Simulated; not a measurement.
**SiC (F-43m): Si_i (6-fold void), q = 0**

One charge state (0) of a self-interstitial in SiC (F-43m), run in a cell of 54 host atoms with 1 Si put in.

Program: an electronic-structure code. Level of theory: plane-wave PAW DFT, r2SCAN; relaxation and single points of a defect supercell. Results are calculated unless marked as measured.

## 1. The starting structure

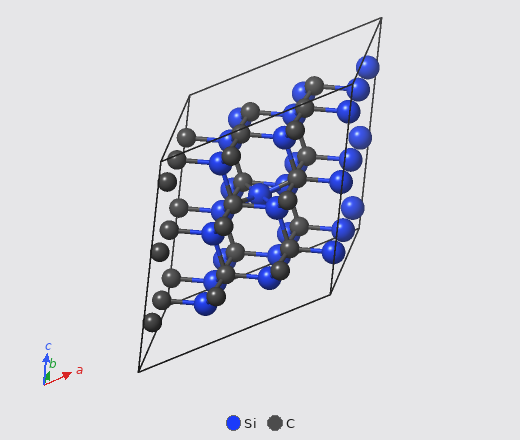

The cell as given, slightly off an axis (silicon blue, carbon dark grey). Bonds to atoms that aren't drawn are left out.

The cell holds 55 atoms: 28 Si and 27 C. Its edges and angles: a = 9.242 Å, b = 9.242 Å, c = 9.242 Å, α = 60.0°, β = 60.0°, γ = 60.0°. It derives from SiC (space group F-43m). Nearest the centre at fractional (0.208, 0.208, 0.708): Si55 at 0.00 Å, C6 at 1.81 Å, Si23 at 1.81 Å, Si11 at 1.81 Å, C24 at 1.81 Å, C12 at 1.81 Å, Si29 at 1.81 Å, C22 at 2.83 Å.

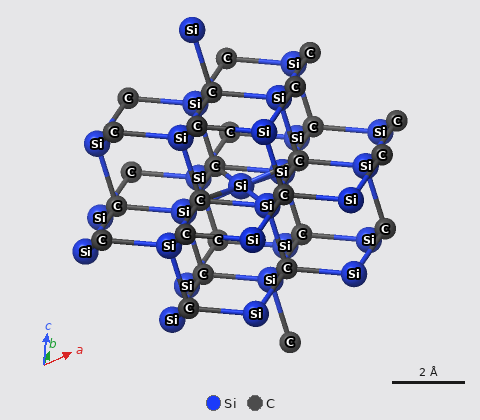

The atoms within 5 Å of the centre.

Coordinates:

```xyz
55
Lattice="0.0000 6.5349 6.5349 6.5349 0.0000 6.5349 6.5349 6.5349 0.0000" Properties=species:S:1:pos:R:3 pbc="T T T"
Si    0.0000    0.0000    0.0000
C     1.0891    1.0891    1.0891
Si    2.1783    2.1783    0.0000
C     3.2674    3.2674    1.0891
Si    4.3566    4.3566    0.0000
C     5.4457    5.4457    1.0891
Si    2.1783    0.0000    2.1783
C     3.2674    1.0891    3.2674
Si    4.3566    2.1783    2.1783
C     5.4457    3.2674    3.2674
Si    6.5349    4.3566    2.1783
C     7.6240    5.4457    3.2674
Si    4.3566    0.0000    4.3566
C     5.4457    1.0891    5.4457
Si    6.5349    2.1783    4.3566
C     7.6240    3.2674    5.4457
Si    8.7132    4.3566    4.3566
C     9.8023    5.4457    5.4457
Si    0.0000    2.1783    2.1783
C     1.0891    3.2674    3.2674
Si    2.1783    4.3566    2.1783
C     3.2674    5.4457    3.2674
Si    4.3566    6.5349    2.1783
C     5.4457    7.6240    3.2674
Si    2.1783    2.1783    4.3566
C     3.2674    3.2674    5.4457
Si    4.3566    4.3566    4.3566
C     5.4457    5.4457    5.4457
Si    6.5349    6.5349    4.3566
C     7.6240    7.6240    5.4457
Si    4.3566    2.1783    6.5349
C     5.4457    3.2674    7.6240
Si    6.5349    4.3566    6.5349
C     7.6240    5.4457    7.6240
Si    8.7132    6.5349    6.5349
C     9.8023    7.6240    7.6240
Si    0.0000    4.3566    4.3566
C     1.0891    5.4457    5.4457
Si    2.1783    6.5349    4.3566
C     3.2674    7.6240    5.4457
Si    4.3566    8.7132    4.3566
C     5.4457    9.8023    5.4457
Si    2.1783    4.3566    6.5349
C     3.2674    5.4457    7.6240
Si    4.3566    6.5349    6.5349
C     5.4457    7.6240    7.6240
Si    6.5349    8.7132    6.5349
C     7.6240    9.8023    7.6240
Si    4.3566    4.3566    8.7132
C     5.4457    5.4457    9.8023
Si    6.5349    6.5349    8.7132
C     7.6240    7.6240    9.8023
Si    8.7132    8.7132    8.7132
C     9.8023    9.8023    9.8023
Si    5.9903    5.9903    2.7229
```

Screening for the image-charge correction: ε∞ = 7.06, ε0 = 10.43, computed on the host (DFPT, PBEsol, on the r2SCAN cell), and a cell off the functional's own equilibrium shifts the ionic part.

The cell's shortest repeat is 9.2 Å.

The run is spin-polarised, with the moment locked to 2 μB.

## 2. Geometry, r2SCAN

Each atom starts 0.05 Å or so off its site in a random direction: a symmetric start keeps its symmetry, and would miss off-centre moves and Jahn–Teller distortions. Forces are taken on a 2×2×2 shifted mesh. The moment is locked at 2 μB to get this spin state; other moments, where tried, are runs of their own.

q0_M2.relax/input.yaml

```yaml
crystal:
  lattice:
    - [0.0, 2.17829624, 2.17829624]
    - [2.17829624, 0.0, 2.17829624]
    - [2.17829624, 2.17829624, 0.0]
  atoms:
    - { symbol: Si, position: [0.0, 0.0, 0.0] }
    - { symbol: C, position: [0.25, 0.25, 0.25] }
  supercell: [3, 3, 3]
  defects:
    - { interstitial: { symbol: Si, position: [0.208333, 0.208333, 0.708333] } }
basis:
  ecutwfc: 500
  xc_grid: 2
hamiltonian:
  xc: r2scan
  pseudopotentials: { kind: paw, paw: { folder: soft_1 } }
kpoints:
  mp_grid: { grid: [2, 2, 2], shift: [0.5, 0.5, 0.5] }
magnetization:
  spin_polarized: true
  initial_magnetization: 2
  spin_locking: { lock_magnetization: hard }
scf:
  occupations: { method: fixed }
  max_iter: 80
output:
  forces: true
  charged_corrections: { epsilon: 7.06, static_epsilon: 10.43 }
relax:
  f_tol: 0.02
  max_steps: 80
  random_displacement: { amplitude: 0.05, seed: 3418 }
checkpoint:
  write: "../q0_M2.relax.run"
  compress: false
  write_wavefunctions: true
  write_every: 100000
```

On the command line:

```console
dft run input.yaml --threads 4 --pin off --max-ram 7536MiB --backend cpu --events-out ev --progress --plain --runs-dir out
```

Numbers of over 12 decimals in the logs are rounded to 6 here.

Output:

```text
[... repeated set-up lines and file paths are left out, and long positions are rounded to six places ...]
Warning: This run holds its total moment fixed (magnetization.spin_locking.lock_magnetization: hard) and mixes its density by anderson or broyden (scf.mixing.algorithm, typed or taken by auto). [...]
Engine: dft, x86_64-unknown-linux-gnu
Pseudopotentials: kind: paw
Pseudopotential: Si, paw, valence charge 4, recommended cutoff 500 eV (meta_gga), soft_1/Si.paw
Pseudopotential: C, paw, valence charge 4, recommended cutoff 500 eV (meta_gga), soft_1/C.paw
Functional definition: r2SCAN
  parameter k0 = 0.174
  parameter k1 = 0.065
  parameter a1 = 4.9479
  exchange = r2scan_x(k0 = k0, k1 = k1, a1 = a1)
  correlation = r2scan_c
Crystal: 55 atoms, lattice volume = 558.142 Å³
Basis set: ecut = 500 eV, 14163 PW (Γ), exchange–correlation on 144×144×144 points (8 copies of the dense FFT grid, shifted against one another)
Bands: 166, of which v1, the nominal top of the filled ones, is band 110 counted from 1 (109 counted from 0)
Symmetry: 1 space group operations
k-points: 4 of 8 (time reversal used)
Non-local potential: Si, projectors of the file, l = 0: 2, l = 1: 2, l = 2: 1
Non-local potential: C, projectors of the file, l = 0: 2, l = 1: 2, l = 2: 1
PAW form: soft (Blöchl's): semilocal exchange-correlation on the pseudo side does not see the compensation charge
PAW frozen core: Si, regenerated for the run's functional (the file was generated under x = pbe(κ = 0.804, μ = 0.219515), c = pbe(β = 0.066725))
PAW frozen core: C, regenerated for the run's functional (the file was generated under x = pbe(κ = 0.804, μ = 0.219515), c = pbe(β = 0.066725))
PAW one-centre angular grid: Si, 302 points (default); XC on 160 Gauss nodes
PAW one-centre angular grid: C, 302 points (default); XC on 219 of its mesh's 2255 points in the sphere
Initial density: superposition of atomic densities (chi_scale 0.1, normalization cell)
Starting moments: Σ|m| = 2 μB on 55 of 55 sites
Initial wavefunctions: pseudopotential atomic-orbital guess
Functional: x = r2scan, c = r2scan; τ floored in thin density (d = 2e-4 eV/Å³)
SCF iter   1: F=—  HF=-24719.399289 eV  |F-HF|=—  |Δ(HF+E_count)|=         —  Δρ=7.32e-2 (↑7.32e-2 ↓7.20e-2)  dr2=1.47e2  dr2_τ=3.83e0  dr2_m=2.69e-1  M=2.000 μB ∫|m|=2.001 μB  β_m=1.20  ethr=3.10e-3  ⟨swp⟩=5.0  Hψ=4674  notcnv=0  defer=418
preconditioner: auto → Resta (q_TF=auto, 2.336 Å⁻¹)  ε∞=3.9  [insulator: Δε(μ)=0.447 eV  Ē_g=13.699 eV  n_scr=112 (ndim 8)  ℏωp=23.3 eV  f_vac=0.000  ε∞_Penn≈3.9]
spin=Collinear: Resta preconditioning applied to the charge; magnetization (m = ρ↑ − ρ↓) channel mixes plain (no charge-response kernel on spin).
SCF iter   2: F=—  HF=-24691.307106 eV  |F-HF|=—  |Δ(HF+E_count)|=    2.81e1  Δρ=4.25e-2 (↑4.25e-2 ↓4.25e-2)  dr2=4.93e1  dr2_τ=1.90e-1  dr2_m=6.81e-3  M=2.000 μB ∫|m|=2.122 μB  β_m=1.20  ethr=3.10e-3  ⟨swp⟩=3.1  Hψ=2357  notcnv=0  defer=426  κ⁻¹=1.0e0(r=1)
SCF iter   3: F=—  HF=-24681.806470 eV  |F-HF|=—  |Δ(HF+E_count)|=    9.50e0  Δρ=1.60e-2 (↑1.57e-2 ↓1.60e-2)  dr2=3.85e0  dr2_τ=2.12e-2  dr2_m=5.02e-2  M=2.000 μB ∫|m|=2.206 μB  β_m=1.20  ethr=3.10e-3  ⟨swp⟩=3.0  Hψ=2133  notcnv=0  defer=418  κ⁻¹=6.5e-2(r=2)
SCF iter   4: F=—  HF=-24682.388096 eV  |F-HF|=—  |Δ(HF+E_count)|=   5.82e-1  Δρ=1.07e-2 (↑1.07e-2 ↓1.06e-2)  dr2=1.52e0  dr2_τ=7.64e-3  dr2_m=5.29e-3  M=2.000 μB ∫|m|=2.101 μB  β_m=1.20  ethr=1.75e-3  ⟨swp⟩=2.8  Hψ=2079  notcnv=0  defer=431  κ⁻¹=4.4e-3(r=3)
SCF iter   5: F=—  HF=-24682.561211 eV  |F-HF|=—  |Δ(HF+E_count)|=   1.73e-1  Δρ=2.61e-3 (↑2.58e-3 ↓2.61e-3)  dr2=9.59e-2  dr2_τ=1.06e-3  dr2_m=1.22e-2  M=2.000 μB ∫|m|=2.059 μB  β_m=1.20  ethr=6.89e-4  ⟨swp⟩=3.9  Hψ=1869  notcnv=0  defer=432  κ⁻¹=4.1e-4(r=4)
SCF iter   6: F=—  HF=-24682.619672 eV  |F-HF|=—  |Δ(HF+E_count)|=   5.85e-2  Δρ=1.27e-3 (↑1.27e-3 ↓1.15e-3)  dr2=3.84e-2  dr2_τ=1.58e-4  dr2_m=8.99e-4  M=2.000 μB ∫|m|=2.064 μB  β_m=1.20  ethr=4.36e-5  ⟨swp⟩=3.5  Hψ=2475  notcnv=0  defer=432  κ⁻¹=1.5e-4(r=5)
SCF iter   7: F=—  HF=-24682.622135 eV  |F-HF|=—  |Δ(HF+E_count)|=   2.46e-3  Δρ=5.17e-4 (↑4.75e-4 ↓5.17e-4)  dr2=3.49e-3  dr2_τ=5.04e-5  dr2_m=1.85e-4  M=2.000 μB ∫|m|=2.071 μB  β_m=1.20  ethr=1.75e-5  ⟨swp⟩=4.0  Hψ=1943  notcnv=0  defer=432  κ⁻¹=8.3e-5(r=6)
SCF iter   8: F=—  HF=-24682.623757 eV  |F-HF|=—  |Δ(HF+E_count)|=   1.62e-3  Δρ=3.11e-4 (↑3.11e-4 ↓3.06e-4)  dr2=1.13e-3  dr2_τ=8.97e-6  dr2_m=1.54e-5  M=2.000 μB ∫|m|=2.065 μB  β_m=1.20  ethr=1.59e-6  ⟨swp⟩=2.5  Hψ=2230  notcnv=0  defer=432  κ⁻¹=4.8e-6(r=7)
SCF iter   9: F=—  HF=-24682.624118 eV  |F-HF|=—  |Δ(HF+E_count)|=   3.61e-4  Δρ=1.38e-4 (↑1.38e-4 ↓1.38e-4)  dr2=2.23e-4  dr2_τ=1.58e-6  dr2_m=4.54e-6  M=2.000 μB ∫|m|=2.065 μB  β_m=1.20  ethr=5.14e-7  ⟨swp⟩=2.0  Hψ=1825  notcnv=0  defer=432  κ⁻¹=1.7e-6(r=8)
SCF iter  10: F=—  HF=-24682.624249 eV  |F-HF|=—  |Δ(HF+E_count)|=   1.32e-4  Δρ=4.31e-5 (↑3.66e-5 ↓4.31e-5)  dr2=2.41e-5  dr2_τ=1.67e-7  dr2_m=1.42e-6  M=2.000 μB ∫|m|=2.065 μB  β_m=1.20  ethr=1.02e-7  ⟨swp⟩=2.0  Hψ=1810  notcnv=0  defer=432  κ⁻¹=7.7e-7(r=8)
SCF iter  11: F=—  HF=-24682.624260 eV  |F-HF|=—  |Δ(HF+E_count)|=   1.10e-5  Δρ=2.14e-5 (↑2.14e-5 ↓1.78e-5)  dr2=7.32e-6  dr2_τ=4.09e-8  dr2_m=4.83e-7  M=2.000 μB ∫|m|=2.065 μB  β_m=1.20  ethr=4.55e-9  ⟨swp⟩=5.0  Hψ=4095  notcnv=0  κ⁻¹=2.6e-6(r=8)
SCF iter  12: F=—  HF=-24682.624262 eV  |F-HF|=—  |Δ(HF+E_count)|=   1.44e-6  Δρ=1.24e-5 (↑1.24e-5 ↓9.90e-6)  dr2=2.61e-6  dr2_τ=1.16e-8  dr2_m=9.15e-8  M=2.000 μB ∫|m|=2.065 μB  β_m=1.20  ethr=3.33e-9  ⟨swp⟩=4.4  Hψ=3895  notcnv=0  κ⁻¹=8.4e-7(r=8)
SCF iter  13: F=-24682.624262 eV  HF=-24682.624262 eV  |F-HF|=2.29e-8  |Δ(HF+E_count)|=   1.54e-8  Δρ=5.28e-6 (↑4.72e-6 ↓5.28e-6)  dr2=3.66e-7  dr2_τ=2.67e-9  dr2_m=1.80e-8  M=2.000 μB ∫|m|=2.065 μB  ethr=1.19e-9  ⟨swp⟩=4.0  Hψ=3699  notcnv=0
SCF 1 converged in 13 iterations: F = -24682.624262 eV  dr2 = 3.66e-7
  greatest PAW one-centre occupation: 0.776 electrons in one spin orbital (limit 2), on the Si atom at site 54 (counted from 0), in its partial waves of l = 0
relax step   1: F+E_penalty+E_count = -24682.62426188 eV  Δ(F+E_penalty+E_count) = +0.000e0 eV  max|allowed force component| = 1.830e1 eV/Å  Δτ_max = 0.0000 Å  (13 SCF iters, dr2 threshold 1.00e-5 eV, accepted)
[... the SCF cycles and remarks between the steps are left out from here to the last step ...]
relax step   2: F+E_penalty+E_count = -24690.94044994 eV  Δ(F+E_penalty+E_count) = -8.316e0 eV  max|allowed force component| = 6.723e0 eV/Å  Δτ_max = 0.1999 Å  (9 SCF iters, dr2 threshold 1.00e-4 eV, accepted)
[...]
relax step   7: F+E_penalty+E_count = -24694.45532924 eV  Δ(F+E_penalty+E_count) = -2.660e-1 eV  max|allowed force component| = 9.672e-2 eV/Å  Δτ_max = 0.1689 Å  (7 SCF iters, dr2 threshold 1.00e-4 eV, accepted)
relax step   8: F+E_penalty+E_count = -24694.45591989 eV  Δ(F+E_penalty+E_count) = -5.906e-4 eV  max|allowed force component| = 1.073e-1 eV/Å  Δτ_max = 0.0119 Å  (8 SCF iters, dr2 threshold 5.85e-7 eV, accepted)
relax step   9: F+E_penalty+E_count = -24694.45737766 eV  Δ(F+E_penalty+E_count) = -1.458e-3 eV  max|allowed force component| = 3.730e-2 eV/Å  Δτ_max = 0.0092 Å  (8 SCF iters, dr2 threshold 7.19e-7 eV, accepted)
SCF iter   1: F=—  HF=-24694.457817 eV  |F-HF|=—  |Δ(HF+E_count)|=         —  Δρ=8.78e-5 (↑8.47e-5 ↓8.78e-5)  dr2=1.95e-4  dr2_τ=1.81e-5  dr2_m=4.03e-7  M=2.000 μB ∫|m|=2.038 μB  β_m=1.20  ethr=1.23e-6  ⟨swp⟩=5.0  Hψ=2662  notcnv=0  defer=431
SCF iter   2: F=—  HF=-24694.457827 eV  |F-HF|=—  |Δ(HF+E_count)|=   1.02e-5  Δρ=6.24e-5 (↑6.17e-5 ↓6.24e-5)  dr2=9.15e-5  dr2_τ=1.32e-7  dr2_m=1.80e-8  M=2.000 μB ∫|m|=2.038 μB  β_m=1.20  ethr=8.84e-8  ⟨swp⟩=2.5  Hψ=1957  notcnv=0  defer=431  κ⁻¹=1.0e0(r=1)
SCF iter   3: F=—  HF=-24694.457583 eV  |F-HF|=—  |Δ(HF+E_count)|=   2.44e-4  Δρ=2.73e-5 (↑2.72e-5 ↓2.73e-5)  dr2=1.61e-5  dr2_τ=4.57e-8  dr2_m=6.98e-9  M=2.000 μB ∫|m|=2.038 μB  β_m=1.20  ethr=4.16e-8  ⟨swp⟩=2.8  Hψ=1705  notcnv=0  defer=408  κ⁻¹=1.6e-1(r=2)
SCF iter   4: F=—  HF=-24694.457581 eV  |F-HF|=—  |Δ(HF+E_count)|=   1.21e-6  Δρ=1.12e-5 (↑1.12e-5 ↓1.11e-5)  dr2=3.21e-6  dr2_τ=9.20e-9  dr2_m=1.07e-9  M=2.000 μB ∫|m|=2.038 μB  β_m=1.20  ethr=7.32e-9  ⟨swp⟩=2.0  Hψ=1530  notcnv=0  defer=408  κ⁻¹=9.2e-3(r=3)
SCF iter   5: F=—  HF=-24694.457582 eV  |F-HF|=—  |Δ(HF+E_count)|=   2.63e-7  Δρ=3.49e-6 (↑3.38e-6 ↓3.49e-6)  dr2=2.29e-7  dr2_τ=9.65e-10  dr2_m=1.64e-9  M=2.000 μB ∫|m|=2.038 μB  β_m=1.20  ethr=1.46e-9  ⟨swp⟩=2.0  Hψ=1669  notcnv=0  defer=408  κ⁻¹=6.6e-4(r=4)
SCF iter   6: F=—  HF=-24694.457582 eV  |F-HF|=—  |Δ(HF+E_count)|=   5.01e-8  Δρ=2.06e-6 (↑2.01e-6 ↓2.06e-6)  dr2=8.28e-8  dr2_τ=2.71e-10  dr2_m=2.82e-10  M=2.000 μB ∫|m|=2.038 μB  β_m=1.20  ethr=4.55e-11  ⟨swp⟩=4.0  Hψ=3784  notcnv=0  κ⁻¹=3.7e-4(r=5)
SCF iter   7: F=—  HF=-24694.457582 eV  |F-HF|=—  |Δ(HF+E_count)|=   1.99e-8  Δρ=6.15e-7 (↑5.59e-7 ↓6.15e-7)  dr2=6.20e-9  dr2_τ=3.03e-11  dr2_m=2.32e-10  M=2.000 μB ∫|m|=2.038 μB  β_m=1.20  ethr=3.77e-11  ⟨swp⟩=4.0  Hψ=3437  notcnv=0  κ⁻¹=4.0e-5(r=6)
SCF iter   8: F=-24694.457582 eV  HF=-24694.457582 eV  |F-HF|=4.77e-10  |Δ(HF+E_count)|=   2.99e-9  Δρ=3.42e-7 (↑3.34e-7 ↓3.42e-7)  dr2=2.11e-9  dr2_τ=9.32e-12  dr2_m=1.07e-11  M=2.000 μB ∫|m|=2.038 μB  ethr=2.82e-12  ⟨swp⟩=3.0  Hψ=2574  notcnv=0
SCF 10 converged in 8 iterations: F = -24694.457582 eV  dr2 = 2.11e-9
relax step  10: F+E_penalty+E_count = -24694.45758174 eV  Δ(F+E_penalty+E_count) = -2.041e-4 eV  max|allowed force component| = 1.411e-2 eV/Å  Δτ_max = 0.0020 Å  (8 SCF iters, accepted)
NSCF: frozen V_eff on 4 k-points
the band table was solved once a step of the walk had ended and its energy, with any forces and stress, was formed, with the checks that follow a solve (7925 applications of the Hamiltonian). They found nothing against the state; [...]
iter 1 solved again at ethr=1.00e-12 eV; its pass at ethr=3.10e-3 eV (dr2=2.12e-9 eV) is discarded
SCF iter   1: F=—  HF=-24694.457582 eV  |F-HF|=—  |Δ(HF+E_count)|=         —  Δρ=3.41e-7 (↑3.34e-7 ↓3.41e-7)  dr2=2.11e-9  dr2_τ=9.32e-12  dr2_m=1.07e-11  M=2.000 μB ∫|m|=2.038 μB  β_m=1.20  ethr=1.00e-12  ⟨swp⟩=2.0  Hψ=4533  notcnv=0
SCF iter   2: F=-24694.457582 eV  HF=-24694.457582 eV  |F-HF|=3.09e-10  |Δ(HF+E_count)|=  2.87e-10  Δρ=2.54e-7 (↑2.53e-7 ↓2.54e-7)  dr2=1.23e-9  dr2_τ=4.48e-12  dr2_m=5.04e-13  M=2.000 μB ∫|m|=2.038 μB  ethr=1.00e-12  ⟨swp⟩=1.8  Hψ=1614  notcnv=0
SCF 11 converged in 2 iterations: F = -24694.457582 eV  dr2 = 1.23e-9
NSCF: frozen V_eff on 4 k-points
the band table was solved once a step of the walk had ended and its energy, with any forces and stress, was formed, with the checks that follow a solve (4952 applications of the Hamiltonian). They found nothing against the state; [...]
SCF converged after 2 iterations
Stability not checked: this state was not tested for a lower state beside it, because the mixer in use, unlike msr1, does not test its closes by its own steps (another_mixer; see scf.mixing.algorithm and scf.lower_state_search)
Magnetization: 2.0000 μB (111.0000 up, 109.0000 down)
Absolute magnetization: 2.0397 μB (∫|ρ↑−ρ↓|, with the PAW one-centre terms)
Spin contamination: 0.0117 ħ² per cell (⟨S²⟩ above its minimum at these occupations)
Per-site moments (μB) at R_I (Å): [(0.013210, 0.751991), (0.013433, 0.764498), (0.009304, 0.774454), [... 52 left out ...]
Free energy (F): -24694.457582 eV
Harris-Foulkes:  -24694.457582 eV  (|F-HF|=3.09e-10)
Internal energy: -24694.457582 eV  (E = F + TS)
E sigma→0 (E₀):  -24694.457582 eV
Fermi energy:    12.376762 (↑ 12.511586, ↓ 12.117410) eV
--- Per-component energies (eV) ---
  E_band       = 751.234455
  E_kinetic    = 3681.873206
  E_local      = -2538.927224  (includes V_loc(G=0)·N_el)
  E_nonlocal   = 1209.316842
  E_hartree    = 874.477320
  E_xc         = -2800.132023
  E_vxc        = -3246.627287  (∫ρ·V_xc dr)
  E_paw        = -17256.576851  (= ΣΔE_a)
  E_vpaw       = -255.367397  (= ΣTr[D̂ρ^β])
  E_aug_tail   = 0.000407  (compensation charges beyond the density's cutoff)
  E_vtau       = 152.011265  (kinetic-family band-sum trace: ∫τ·v_τ [+ j·A + Jᵃ·Aᵃ] dr)
  E_ewald      = -7861.680238
  E_core_change = -2.809022  (= ΣΔE_core)
  E_smearing   = -0.000000  (= −TS)
  E_closure    = 0.000000  (closes the sum)
  Σ components = -24694.457582   (vs F -24694.457582, Δ=0.00e0)
--- Forces (eV/Å), atoms counted from 1 ---
  atom   1  Si    -0.00380267     0.00647214     0.00636869
  atom   2  C      0.00969340     0.01285383    -0.01178793
  [... 3 atoms left out ...]
  atom   6  C     -0.01111788    -0.00772055    -0.00874311
  [... 3 atoms left out ...]
  atom  10  C     -0.00039117     0.00313196     0.00390882
  atom  11  Si    -0.00530032     0.00345435     0.00445585
  atom  12  C      0.00908542    -0.00996996     0.00479469
  [... 9 atoms left out ...]
  atom  22  C     -0.00097619     0.00056530     0.00292283
  atom  23  Si     0.00961520     0.00082201    -0.00027935
  atom  24  C     -0.01055547     0.00914691     0.00184975
  [... 4 atoms left out ...]
  atom  29  Si    -0.01257236    -0.01127097    -0.00411956
  [... 25 atoms left out ...]
  atom  55  Si    -0.00680932    -0.00056564     0.00518154
  max |Σ_I F_I| component: 8.69e-3 eV/Å
--- Band table (eV; the first three rows and the last of 8) ---
  k-point 0 ↑: bands = ["-7.4343", "-5.9859", "-5.2281", "-4.9739", [... 158 left out ...] "18.5087", "18.5360", "18.6597", "18.6603"]
  k-point 1 ↑: bands = ["-7.3637", "-5.9769", "-5.6105", "-5.2218", [... 158 left out ...] "18.2278", "18.3063", "18.4623", "18.4921"]
  [... further k-points left out ...]
--- Relaxed structure (10 steps of the walk, 10 accepted, 0 SCFs on fresh bases) ---
  F+E_penalty+E_count = -24694.45758174 eV   max|allowed force component| = 1.411e-2 eV/Å
  atoms:
    - { symbol: Si, position: [-0.012590, -0.013039, 0.010916] }
    - { symbol: C, position: [0.085933, 0.085479, 0.076254] }
    [... 3 atoms left out ...]
    - { symbol: C, position: [0.085287, 0.084836, 0.748696] }
    [... 3 atoms left out ...]
    - { symbol: C, position: [0.085324, 0.418707, 0.409930] }
    - { symbol: Si, position: [-0.012563, 0.347057, 0.650855] }
    - { symbol: C, position: [0.085980, 0.412373, 0.749333] }
    [... 9 atoms left out ...]
    - { symbol: C, position: [0.419206, 0.084835, 0.409922] }
    - { symbol: Si, position: [0.347541, -0.013038, 0.650824] }
    - { symbol: C, position: [0.412849, 0.085519, 0.749327] }
    [... 4 atoms left out ...]
    - { symbol: Si, position: [0.347274, 0.346803, 0.651859] }
    [... 25 atoms left out ...]
    - { symbol: Si, position: [0.167149, 0.166692, 0.830648] }
```

The job ended after 4.7 min (4 threads of Intel Xeon Gold 6455B (Sapphire Rapids), shared host; peak memory 3.4 GiB).

[end of part 1 of 2]

[Logs are printed without paths, hosts, clocks, repeated set-up lines and the standing remarks that a program may print on its own settings, such as how far it seeks lower states.]

[Hosts, paths, dates, database ids (printed as entryN), source tags and the programs' standing remarks are cut or masked in the printed files.]

[A defect's name tells the site on which it was built; relaxed atoms can leave that site.]

[For some hosts the program warned that the k-mesh of the response run may be too coarse for force constants and the static dielectric constant; such warnings are not shown here.]
